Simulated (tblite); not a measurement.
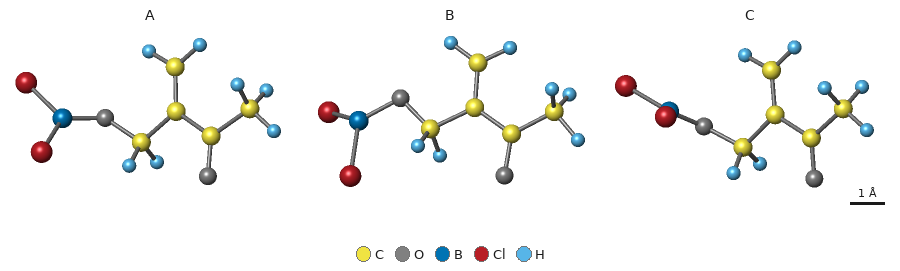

3 geometries from one relaxation of C₅H₇BCl₂O₂, in shuffled order. The picture is a ball-and-stick view, seen from a free direction.

Level of theory: GFN2-xTB geometry optimisation, gas phase in tblite. 

### Put them in the order of the run, from the start to the converged end.

B, A, C. They are steps 0, 114, 154, at +1.481 eV, +0.016 eV relative to the last. After 154 geometry steps the energy has fallen by 1.481 eV. The atom that moves furthest after the best rigid fit is a Cl atom (2.23 Å). Largest moves by element: Cl 2.23 Å, H 1.23 Å, O 1.06 Å, C 0.90 Å, B 0.58 Å. Among the contacts that change: C–Cl 2.754 → 3.120 Å, B–O 1.451 → 1.324 Å, B–Cl 1.843 → 1.728 Å, B–Cl 1.861 → 1.752 Å. Bond angles that change, for instance: C–O–B 109.6° → 125.8°, C–C–C 122.1° → 112.8°, O–B–Cl 114.3° → 122.9°. Among other motions, groups turn about C–O by about 105°, B–O by about 35°. Cost: 1.5 s on 1 thread of Arm Neoverse V1 (shared host).
